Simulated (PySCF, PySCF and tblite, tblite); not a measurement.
# C₄H₉NOSi: conformers and averaged spectra, part 2 of 2

PySCF and tblite. Atoms count from 0. The steps go on from the part before.

## 6. Single-point energy, conformer 2: PBE0/def2-SVP in benzene

Job settings and geometry (Å):

```
{"job": {"xc": "PBE0", "basis": "def2-SVP", "solvent": "benzene", "kind": "sp"}, "charge": 0, "multiplicity": 1}
C     -1.865285     0.917171    -0.528034
C     -1.563743     0.040955     0.691233
C     -0.921069    -1.243833     0.244757
O     -1.493897    -2.306140     0.188529
C      0.518414    -1.136802    -0.167163
N      1.187421    -0.104153     0.059358
Si     2.810203     0.391130    -0.233452
H     -2.363731     1.829651    -0.211272
H     -2.515028     0.390633    -1.223674
H     -0.942948     1.182278    -1.038264
H     -2.487678    -0.188607     1.223291
H     -0.871214     0.568092     1.347630
H      0.910150    -2.040391    -0.650856
H      2.611736     1.584925    -1.051821
H      3.692174    -0.565410    -0.908323
H      3.286896     0.689444     1.113587
```

Log:

```text
coarse grid: 13696 points
cycle   1  E = -576.3179472699  dE =  7.704e-01  |g| = 7.947e-01  |ddm| = 4.100e+00
cycle   2  E = -575.9785218442  dE =  3.394e-01  |g| = 1.537e+00  |ddm| = 2.440e+00
cycle   3  E = -576.4456823339  dE = -4.672e-01  |g| = 1.379e-01  |ddm| = 1.771e+00
cycle   4  E = -576.4496186213  dE = -3.936e-03  |g| = 6.631e-02  |ddm| = 1.967e-01
cycle   5  E = -576.4504295980  dE = -8.110e-04  |g| = 2.916e-02  |ddm| = 7.892e-02
cycle   6  E = -576.4506233638  dE = -1.938e-04  |g| = 4.936e-03  |ddm| = 3.003e-02
cycle   7  E = -576.4506282285  dE = -4.865e-06  |g| = 1.316e-03  |ddm| = 5.211e-03
final grid: 127312 points
cycle   8  E = -576.5302647314  dE = -8.279e-06  |g| = 1.233e-02  |ddm| = 2.954e-02
cycle   9  E = -576.5301814735  dE =  8.326e-05  |g| = 2.373e-02  |ddm| = 3.167e-02
cycle  10  E = -576.5302968834  dE = -1.154e-04  |g| = 1.976e-03  |ddm| = 2.218e-02
cycle  11  E = -576.5302977791  dE = -8.957e-07  |g| = 1.488e-04  |ddm| = 1.832e-03
cycle  12  E = -576.5302977838  dE = -4.683e-09  |g| = 6.249e-05  |ddm| = 2.479e-04
cycle  13  E = -576.5302977844  dE = -5.507e-10  |g| = 4.215e-05  |ddm| = 9.129e-05
cycle  14  E = -576.5302977848  dE = -3.854e-10  |g| = 6.047e-06  |ddm| = 4.359e-05
converged SCF energy = -576.5302977848
```

Wall time 27 s (1 thread of Intel Xeon at 2.50GHz, shared host); peak memory 0.62 GiB.

This run: HOMO -6.84 eV, LUMO -2.14 eV; dipole 2.44 D.

## 7. Averages: properties at B97-2/pcSseg-1 in benzene

Job settings and geometry (Å):

```
{"job": {"study": "conf", "smiles": "CCC(=O)/C=N/[SiH3]", "search": {"seed": 523, "n_embed": 90, "ff_keep": 18, "window": 1.0, "nmax": 10, "temps": [180, 273.15, 298.15, 400, 600], "t_ref": 298.15, "order": 0.0005, "w0": 50.0}, "level": {"nmr": {"xc": "B97-2", "basis": "pcSseg-1", "solvent": "benzene"}, "sp": {"xc": "PBE0", "basis": "def2-SVP", "solvent": "benzene"}}, "kind": "conf"}, "charge": 0, "multiplicity": 1}
C     -2.829920     0.028693     0.191745
C     -1.330990     0.045775    -0.068708
C     -0.555126    -0.730544     0.959330
O     -1.050837    -1.404575     1.830362
C      0.938643    -0.622078     0.839938
N      1.473827     0.197834     0.061344
Si     3.093613     0.628306    -0.334246
H     -3.358941     0.565807    -0.591108
H     -3.051558     0.494638     1.148679
H     -3.193992    -0.995186     0.224440
H     -0.935835     1.063393    -0.084864
H     -1.100631    -0.392371    -1.043734
H      1.487224    -1.303996     1.501744
H      3.124353     0.381917    -1.773216
H      4.167347    -0.100143     0.347660
H      3.123283     2.047103     0.008839
```

Log:

```text
conformer  sym    E(xTB)   E(DFT)   G(298.15 K)  weight  dipole/D
    1     C1      0.000    0.000    0.000   0.9585    2.290
    2     C1      0.262    1.431    1.859   0.0415    2.439

mean shielding (ppm) by class
class atoms           180 K   273.15 K   298.15 K      400 K      600 K
  0 C  0             176.98    176.828    176.772     176.52    176.063
  1 C  1            152.509    152.488     152.48    152.445    152.382
  2 C  2            -18.902    -18.936    -18.948    -19.003    -19.104
  3 O  3           -301.033   -301.211   -301.277   -301.571   -302.105
  4 C  4             13.602      13.63     13.641     13.688     13.774
  5 N  5           -133.689   -133.853   -133.913   -134.184   -134.676
  6 Si 6            410.828    410.833    410.835    410.844     410.86
  7 H  7,8,9         30.687     30.683     30.682     30.675     30.664
  8 H  10,11         28.839     28.843     28.844     28.849     28.858
  9 H  12            23.473     23.476     23.477     23.482     23.491
 10 H  13,14,15      26.771      26.77      26.77     26.769     26.767
```

Run time: 3.3 min. Hardware: 1 thread of Intel Xeon at 2.50GHz, shared host. This counts the runs that the step sums up.

The search (ETKDG and KDG, MMFF94s, GFN2-xTB) embedded 90 structures, kept 2 distinct ones after the force field and 2 after xTB; 2 were carried on (window 1.0 kcal/mol at the search's own energies). Energies: PBE0/def2-SVP in benzene with D3(BJ).

The conformers at 298 K:

| no. | group | mirror pair | ΔE xTB | ΔE DFT | ΔG | weight (%) | μ (D) | C0–C1–C2–O3 (°) | O3–C2–C4–N5 (°) | A, B, C (GHz) |
| --- | --- | --- | --- | --- | --- | --- | --- | --- | --- | --- |
| 1 | C1 | yes | 0.00 | 0.00 | 0.00 | 95.8 | 2.29 | 7 | -171 | 5.32, 0.93, 0.81 |
| 2 | C1 | yes | 0.26 | 1.43 | 1.86 | 4.2 | 2.44 | -104 | -170 | 3.83, 1.13, 0.93 |

Energies in kcal/mol. ΔG holds xTB vibrations and rotation, symmetry numbers and mirror pairs.

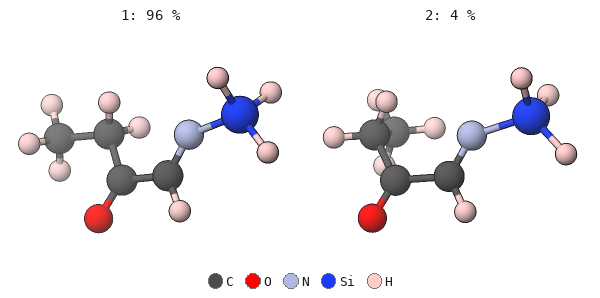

The conformers with their weights.

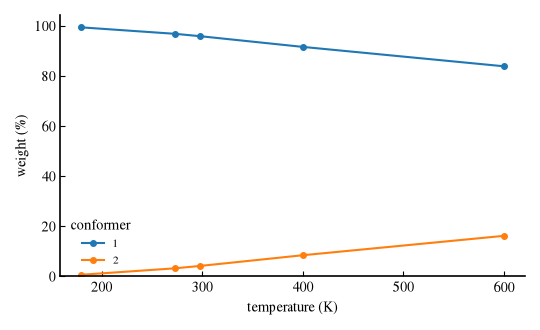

Weights against temperature.

Other ways of weighting, at the same temperature:

| scheme | 1 | 2 | mean μ (D) |
| --- | --- | --- | --- |
| DFT free energy | 96 | 4 | 2.30 |
| DFT energy, symmetry counted | 92 | 8 | 2.30 |
| DFT energy alone | 92 | 8 | 2.30 |
| xTB energy, symmetry counted | 61 | 39 | 2.35 |
| xTB free energy | 76 | 24 | 2.33 |
| lowest conformer only | 100 | 0 | 2.29 |
| equal weights | 50 | 50 | 2.37 |

Shifts against references run at the same level (¹³C TMS 186.6, ¹H TMS 31.81, ²⁹Si TMS 354.3 ppm of shielding), by class of atoms, at 298 K:

| atoms | environment | no. 1 | no. 2 | average |
| --- | --- | --- | --- | --- |
| C2 | ketone carbonyl carbon | 205.5 | 206.8 | 205.5 |
| C4 | C=N carbon | 173.0 | 171.9 | 172.9 |
| C1 | sp3 CH2 α to a carbonyl | 34.1 | 34.9 | 34.1 |
| C0 | methyl carbon | 9.6 | 15.5 | 9.8 |
| H12 | hydrogen on a C=N carbon | 8.34 | 8.22 | 8.33 |
| H13, H14, H15 | hydrogen on a silicon bonded to N | 5.04 | 5.07 | 5.04 |
| H10, H11 | hydrogen on an sp3 CH2 α to a carbonyl | 2.97 | 2.85 | 2.97 |
| H7, H8, H9 | hydrogen on a methyl carbon | 1.12 | 1.27 | 1.13 |
| O3 | ketone oxygen | -301.0 (σ) | -307.9 (σ) | -301.3 (σ) |
| N5 | imine nitrogen | -133.6 (σ) | -140.0 (σ) | -133.9 (σ) |
| Si6 | silicon bonded to N, 3 H | -56.5 | -56.7 | -56.5 |

Effective distances for nuclear Overhauser effects, ⟨r⁻⁶⟩^(−1/6) over all pairs of two classes (Å): H7···H10 2.63; H12···H13 3.56; H10···H12 3.75.

## 8. Shieldings, conformer 1: X3LYP/pcSseg-1 in tetrahydrofuran

Job settings and geometry (Å):

```
{"job": {"xc": "X3LYP", "basis": "pcSseg-1", "solvent": "tetrahydrofuran", "kind": "nmr", "pop": false}, "charge": 0, "multiplicity": 1}
C     -2.829920     0.028693     0.191745
C     -1.330990     0.045775    -0.068708
C     -0.555126    -0.730544     0.959330
O     -1.050837    -1.404575     1.830362
C      0.938643    -0.622078     0.839938
N      1.473827     0.197834     0.061344
Si     3.093613     0.628306    -0.334246
H     -3.358941     0.565807    -0.591108
H     -3.051558     0.494638     1.148679
H     -3.193992    -0.995186     0.224440
H     -0.935835     1.063393    -0.084864
H     -1.100631    -0.392371    -1.043734
H      1.487224    -1.303996     1.501744
H      3.124353     0.381917    -1.773216
H      4.167347    -0.100143     0.347660
H      3.123283     2.047103     0.008839
```

Log:

```text
coarse grid: 13696 points
cycle   1  E = -576.9066038546  dE =  7.963e-01  |g| = 8.681e-01  |ddm| = 3.624e+00
cycle   2  E = -576.5058706340  dE =  4.007e-01  |g| = 1.683e+00  |ddm| = 2.166e+00
cycle   3  E = -577.0489937818  dE = -5.431e-01  |g| = 1.655e-01  |ddm| = 1.592e+00
cycle   4  E = -577.0545257683  dE = -5.532e-03  |g| = 7.072e-02  |ddm| = 1.970e-01
cycle   5  E = -577.0554030944  dE = -8.773e-04  |g| = 3.173e-02  |ddm| = 7.238e-02
cycle   6  E = -577.0556163285  dE = -2.132e-04  |g| = 5.946e-03  |ddm| = 2.858e-02
cycle   7  E = -577.0556233889  dE = -7.060e-06  |g| = 1.328e-03  |ddm| = 5.164e-03
final grid: 127312 points
cycle   8  E = -577.1154205276  dE = -2.288e-05  |g| = 7.214e-03  |ddm| = 1.908e-02
cycle   9  E = -577.1154010621  dE =  1.947e-05  |g| = 1.234e-02  |ddm| = 1.444e-02
cycle  10  E = -577.1154312318  dE = -3.017e-05  |g| = 2.024e-03  |ddm| = 1.011e-02
cycle  11  E = -577.1154320290  dE = -7.972e-07  |g| = 1.518e-04  |ddm| = 1.464e-03
cycle  12  E = -577.1154320340  dE = -4.963e-09  |g| = 5.915e-05  |ddm| = 2.188e-04
cycle  13  E = -577.1154320348  dE = -7.608e-10  |g| = 1.788e-05  |ddm| = 7.675e-05
converged SCF energy = -577.1154320348

GIAO shielding tensors (ppm)
atom      isotropic    diamagn.    paramagn.     s11        s22        s33       span
  0 C      173.583     243.266     -69.683    169.715    171.077    179.958     10.243
  1 C      147.518     251.360    -103.842    124.726    151.882    165.946     41.220
  2 C      -29.800     254.395    -284.195   -128.746    -48.086     87.432    216.178
  3 O     -301.418     401.047    -702.465   -866.875   -416.860    379.481   1246.356
  4 C        5.354     250.964    -245.611    -88.436     13.642     90.856    179.292
  5 N     -151.273     332.854    -484.126   -573.723   -156.571    276.477    850.200
  6 Si     396.657     880.021    -483.364    347.983    389.819    452.168    104.185
  7 H       30.686      27.740       2.947     25.985     28.865     37.209     11.224
  8 H       30.857      28.818       2.040     27.258     28.301     37.013      9.754
  9 H       30.527      28.757       1.771     26.618     28.450     36.514      9.896
 10 H       28.295      33.066      -4.770     22.636     28.298     33.952     11.316
 11 H       29.241      32.586      -3.344     24.691     29.507     33.525      8.834
 12 H       23.449      30.370      -6.922     21.982     22.381     25.984      4.002
 13 H       26.710      29.654      -2.944     23.893     25.934     30.302      6.409
 14 H       26.844      28.425      -1.581     24.036     25.090     31.406      7.370
 15 H       26.699      29.395      -2.696     23.994     25.858     30.245      6.252
```

It took 55 s on 1 thread of Intel Xeon at 2.50GHz, shared host; peak memory 0.83 GiB.

In short: HOMO -6.81 eV, LUMO -2.26 eV; dipole 2.69 D.

## 9. Single-point energy, conformer 1: PBE/def2-SVP in tetrahydrofuran

Changed since step 8:

```diff
@@ -1,2 +1,2 @@
-{"job": {"xc": "X3LYP", "basis": "pcSseg-1", "solvent": "tetrahydrofuran", "kind": "nmr", "pop": false}, "charge": 0, "multiplicity": 1}
+{"job": {"xc": "PBE", "basis": "def2-SVP", "solvent": "tetrahydrofuran", "kind": "sp"}, "charge": 0, "multiplicity": 1}
 C     -2.829920     0.028693     0.191745
```

Log:

```text
coarse grid: 13696 points
cycle   1  E = -576.2048900227  dE =  6.607e-01  |g| = 8.876e-01  |ddm| = 4.258e+00
cycle   2  E = -575.4250978264  dE =  7.798e-01  |g| = 2.083e+00  |ddm| = 4.159e+00
cycle   3  E = -576.3487983295  dE = -9.237e-01  |g| = 3.175e-01  |ddm| = 3.411e+00
cycle   4  E = -576.3710630683  dE = -2.226e-02  |g| = 1.162e-01  |ddm| = 4.397e-01
cycle   5  E = -576.3725429346  dE = -1.480e-03  |g| = 8.403e-02  |ddm| = 1.710e-01
cycle   6  E = -576.3741792408  dE = -1.636e-03  |g| = 1.365e-02  |ddm| = 9.480e-02
cycle   7  E = -576.3742255090  dE = -4.627e-05  |g| = 2.891e-03  |ddm| = 1.676e-02
cycle   8  E = -576.3742275572  dE = -2.048e-06  |g| = 7.229e-04  |ddm| = 5.148e-03
final grid: 127312 points
cycle   9  E = -576.4806958919  dE =  1.251e-05  |g| = 1.845e-02  |ddm| = 4.053e-02
cycle  10  E = -576.4802578041  dE =  4.381e-04  |g| = 4.905e-02  |ddm| = 6.473e-02
cycle  11  E = -576.4807638969  dE = -5.061e-04  |g| = 5.765e-03  |ddm| = 5.186e-02
cycle  12  E = -576.4807718066  dE = -7.910e-06  |g| = 5.482e-04  |ddm| = 6.223e-03
cycle  13  E = -576.4807718414  dE = -3.479e-08  |g| = 3.919e-04  |ddm| = 8.931e-04
cycle  14  E = -576.4807718769  dE = -3.557e-08  |g| = 6.481e-05  |ddm| = 4.126e-04
cycle  15  E = -576.4807718779  dE = -1.017e-09  |g| = 1.393e-05  |ddm| = 8.417e-05
cycle  16  E = -576.4807718780  dE = -4.582e-11  |g| = 4.264e-06  |ddm| = 2.505e-05
converged SCF energy = -576.4807718780
```

Run time: 24 s. Hardware: 1 thread of Intel Xeon at 2.50GHz, shared host; peak memory 0.57 GiB.

Key values: HOMO -5.35 eV, LUMO -3.07 eV; dipole 2.36 D.

## 10. Shieldings, conformer 2: X3LYP/pcSseg-1 in tetrahydrofuran

Job settings and geometry (Å):

```
{"job": {"xc": "X3LYP", "basis": "pcSseg-1", "solvent": "tetrahydrofuran", "kind": "nmr", "pop": false}, "charge": 0, "multiplicity": 1}
C     -1.865285     0.917171    -0.528034
C     -1.563743     0.040955     0.691233
C     -0.921069    -1.243833     0.244757
O     -1.493897    -2.306140     0.188529
C      0.518414    -1.136802    -0.167163
N      1.187421    -0.104153     0.059358
Si     2.810203     0.391130    -0.233452
H     -2.363731     1.829651    -0.211272
H     -2.515028     0.390633    -1.223674
H     -0.942948     1.182278    -1.038264
H     -2.487678    -0.188607     1.223291
H     -0.871214     0.568092     1.347630
H      0.910150    -2.040391    -0.650856
H      2.611736     1.584925    -1.051821
H      3.692174    -0.565410    -0.908323
H      3.286896     0.689444     1.113587
```

Log:

```text
coarse grid: 13696 points
cycle   1  E = -576.9064870960  dE =  7.900e-01  |g| = 8.624e-01  |ddm| = 3.592e+00
cycle   2  E = -576.5192065115  dE =  3.873e-01  |g| = 1.663e+00  |ddm| = 2.180e+00
cycle   3  E = -577.0457062256  dE = -5.265e-01  |g| = 1.701e-01  |ddm| = 1.608e+00
cycle   4  E = -577.0516071876  dE = -5.901e-03  |g| = 7.185e-02  |ddm| = 1.954e-01
cycle   5  E = -577.0525425338  dE = -9.353e-04  |g| = 3.110e-02  |ddm| = 7.167e-02
cycle   6  E = -577.0527475503  dE = -2.050e-04  |g| = 6.259e-03  |ddm| = 2.742e-02
cycle   7  E = -577.0527551538  dE = -7.604e-06  |g| = 1.502e-03  |ddm| = 4.922e-03
final grid: 127312 points
cycle   8  E = -577.1128541024  dE = -2.266e-05  |g| = 7.626e-03  |ddm| = 2.058e-02
cycle   9  E = -577.1128303559  dE =  2.375e-05  |g| = 1.333e-02  |ddm| = 1.523e-02
cycle  10  E = -577.1128662140  dE = -3.586e-05  |g| = 2.110e-03  |ddm| = 1.095e-02
cycle  11  E = -577.1128670703  dE = -8.564e-07  |g| = 1.784e-04  |ddm| = 1.544e-03
cycle  12  E = -577.1128670776  dE = -7.237e-09  |g| = 5.186e-05  |ddm| = 2.297e-04
cycle  13  E = -577.1128670781  dE = -5.614e-10  |g| = 1.571e-05  |ddm| = 6.400e-05
converged SCF energy = -577.1128670781

GIAO shielding tensors (ppm)
atom      isotropic    diamagn.    paramagn.     s11        s22        s33       span
  0 C      167.198     246.831     -79.633    157.262    162.487    181.845     24.583
  1 C      146.157     250.972    -104.815    124.366    145.571    168.533     44.167
  2 C      -31.146     252.262    -283.408   -131.476    -48.347     86.386    217.862
  3 O     -308.439     400.309    -708.748   -849.547   -418.501    342.730   1192.277
  4 C        6.576     252.538    -245.962    -89.046     16.215     92.559    181.605
  5 N     -159.341     332.342    -491.683   -592.890   -156.621    271.489    864.379
  6 Si     396.866     880.053    -483.187    349.049    389.660    451.889    102.841
  7 H       30.330      28.723       1.607     26.903     27.311     36.776      9.874
  8 H       30.791      29.575       1.216     26.774     29.037     36.562      9.788
  9 H       30.381      32.053      -1.672     25.729     30.312     35.102      9.373
 10 H       29.825      29.649       0.176     26.414     28.350     34.712      8.297
 11 H       28.037      32.255      -4.218     24.359     27.976     31.775      7.416
 12 H       23.559      30.717      -7.158     22.156     22.462     26.060      3.904
 13 H       26.666      29.733      -3.067     23.846     26.165     29.985      6.139
 14 H       26.826      28.643      -1.817     24.050     24.997     31.430      7.381
 15 H       26.677      29.242      -2.564     23.927     25.761     30.344      6.416
```

Run time: 57 s. Hardware: 1 thread of Intel Xeon at 2.50GHz, shared host; peak memory 0.88 GiB.

This run: HOMO -6.79 eV, LUMO -2.30 eV; dipole 2.84 D.

## 11. Single-point energy, conformer 2: PBE/def2-SVP in tetrahydrofuran

Changed since step 10:

```diff
@@ -1,2 +1,2 @@
-{"job": {"xc": "X3LYP", "basis": "pcSseg-1", "solvent": "tetrahydrofuran", "kind": "nmr", "pop": false}, "charge": 0, "multiplicity": 1}
+{"job": {"xc": "PBE", "basis": "def2-SVP", "solvent": "tetrahydrofuran", "kind": "sp"}, "charge": 0, "multiplicity": 1}
 C     -1.865285     0.917171    -0.528034
```

Log:

```text
coarse grid: 13696 points
cycle   1  E = -576.2041789072  dE =  6.551e-01  |g| = 8.830e-01  |ddm| = 4.213e+00
cycle   2  E = -575.4489699420  dE =  7.552e-01  |g| = 2.058e+00  |ddm| = 3.896e+00
cycle   3  E = -576.3431765195  dE = -8.942e-01  |g| = 3.315e-01  |ddm| = 3.195e+00
cycle   4  E = -576.3673066783  dE = -2.413e-02  |g| = 1.237e-01  |ddm| = 4.378e-01
cycle   5  E = -576.3690588534  dE = -1.752e-03  |g| = 8.775e-02  |ddm| = 1.692e-01
cycle   6  E = -576.3708547811  dE = -1.796e-03  |g| = 1.432e-02  |ddm| = 9.339e-02
cycle   7  E = -576.3709041014  dE = -4.932e-05  |g| = 3.485e-03  |ddm| = 1.631e-02
cycle   8  E = -576.3709072083  dE = -3.107e-06  |g| = 7.203e-04  |ddm| = 5.558e-03
final grid: 127312 points
cycle   9  E = -576.4777596752  dE =  1.688e-05  |g| = 1.955e-02  |ddm| = 4.354e-02
cycle  10  E = -576.4772328808  dE =  5.268e-04  |g| = 5.331e-02  |ddm| = 6.506e-02
cycle  11  E = -576.4778372138  dE = -6.043e-04  |g| = 5.676e-03  |ddm| = 5.197e-02
cycle  12  E = -576.4778447791  dE = -7.565e-06  |g| = 6.699e-04  |ddm| = 6.013e-03
cycle  13  E = -576.4778448429  dE = -6.381e-08  |g| = 4.370e-04  |ddm| = 1.002e-03
cycle  14  E = -576.4778448868  dE = -4.391e-08  |g| = 8.241e-05  |ddm| = 4.447e-04
cycle  15  E = -576.4778448884  dE = -1.566e-09  |g| = 1.745e-05  |ddm| = 9.507e-05
cycle  16  E = -576.4778448884  dE = -7.526e-11  |g| = 4.582e-06  |ddm| = 2.960e-05
converged SCF energy = -576.4778448884
```

Wall time 26 s (1 thread of Intel Xeon at 2.50GHz, shared host); peak memory 0.58 GiB.

Key values: HOMO -5.31 eV, LUMO -3.10 eV; dipole 2.49 D.

## 12. Boltzmann average: properties at X3LYP/pcSseg-1 in tetrahydrofuran

Job settings and geometry (Å):

```
{"job": {"study": "conf", "smiles": "CCC(=O)/C=N/[SiH3]", "search": {"seed": 523, "n_embed": 90, "ff_keep": 18, "window": 1.0, "nmax": 10, "temps": [180, 273.15, 298.15, 400, 600], "t_ref": 298.15, "order": 0.0005, "w0": 50.0}, "level": {"nmr": {"xc": "X3LYP", "basis": "pcSseg-1", "solvent": "tetrahydrofuran"}, "sp": {"xc": "PBE", "basis": "def2-SVP", "solvent": "tetrahydrofuran"}, "change": "X3LYP/pcSseg-1; solvent tetrahydrofuran; energies PBE/def2-SVP", "top": 4}, "kind": "conf"}, "charge": 0, "multiplicity": 1}
C     -2.829920     0.028693     0.191745
C     -1.330990     0.045775    -0.068708
C     -0.555126    -0.730544     0.959330
O     -1.050837    -1.404575     1.830362
C      0.938643    -0.622078     0.839938
N      1.473827     0.197834     0.061344
Si     3.093613     0.628306    -0.334246
H     -3.358941     0.565807    -0.591108
H     -3.051558     0.494638     1.148679
H     -3.193992    -0.995186     0.224440
H     -0.935835     1.063393    -0.084864
H     -1.100631    -0.392371    -1.043734
H      1.487224    -1.303996     1.501744
H      3.124353     0.381917    -1.773216
H      4.167347    -0.100143     0.347660
H      3.123283     2.047103     0.008839
```

Log:

```text
conformer  sym    E(xTB)   E(DFT)   G(298.15 K)  weight  dipole/D
    1     C1      0.000    0.000    0.000   0.9613    2.355
    2     C1      0.262    1.475    1.903   0.0387    2.489

mean shielding (ppm) by class
class atoms           180 K   273.15 K   298.15 K      400 K      600 K
  0 C  0            173.548    173.394    173.336    173.072    172.583
  1 C  1            147.511    147.478    147.465    147.409    147.305
  2 C  2            -29.807     -29.84    -29.852    -29.908    -30.011
  3 O  3           -301.457   -301.627    -301.69    -301.98   -302.518
  4 C  4               5.36       5.39      5.401      5.451      5.545
  5 N  5           -151.317   -151.512   -151.585   -151.919   -152.537
  6 Si 6            396.658    396.663    396.665    396.673    396.689
  7 H  7,8,9         30.689     30.685     30.683     30.675     30.661
  8 H  10,11         28.769     28.773     28.775     28.781     28.794
  9 H  12             23.45     23.452     23.453     23.458     23.466
 10 H  13,14,15      26.751      26.75      26.75     26.749     26.747
```

It took 2.7 min on 1 thread of Intel Xeon at 2.50GHz, shared host. This counts the runs that the step sums up.

Against the first level, at 298 K (shieldings, ppm; largest changes first):

| atoms | B97-2/pcSseg-1 in benzene | X3LYP/pcSseg-1 in tetrahydrofuran | change |
| --- | --- | --- | --- |
| N5 | -133.9 | -151.6 | -17.7 |
| Si6 | 410.8 | 396.7 | -14.2 |
| C2 | -18.9 | -29.9 | -10.9 |
| C4 | 13.6 | 5.4 | -8.2 |
| C1 | 152.5 | 147.5 | -5.0 |
| C0 | 176.8 | 173.3 | -3.4 |
| O3 | -301.3 | -301.7 | -0.4 |
| H10, H11 | 28.84 | 28.77 | -0.07 |
| H12 | 23.48 | 23.45 | -0.02 |
| H13, H14, H15 | 26.77 | 26.75 | -0.02 |

Weights: from PBE0/def2-SVP in benzene energies 1: 96 %, 2: 4 %; from PBE/def2-SVP in tetrahydrofuran energies 1: 96 %, 2: 4 % (with a dispersion term where the level has one and the same thermal terms, so they don't follow from the SCF energies alone). Times: 3.3 min and 2.7 min.

## 13. Outcome

The summary covers parts 1 to 2.

```
                                        quantity                                                value
                                      conformers  2; the first in weight is no. 1 (C1), 96 % at 298 K
                         root-mean-square dipole                                               2.30 D
 averaged ¹³C shifts (B97-2/pcSseg-1 in benzene)                          205.5, 172.9, 34.1, 9.8 ppm
  averaged ¹H shifts (B97-2/pcSseg-1 in benzene)                           8.33, 5.04, 2.97, 1.13 ppm
averaged ²⁹Si shifts (B97-2/pcSseg-1 in benzene)                                            -56.5 ppm
```

Conformer 1 leads with 96 % at 298 K, and its share goes from 99 % at 180 K to 84 % at 600 K. Between B97-2/pcSseg-1 in benzene and X3LYP/pcSseg-1 in tetrahydrofuran, N5 changes most, by 17.7 ppm of raw shielding; the energies behind both averages, dispersion terms included where typed, rank the same conformer first.
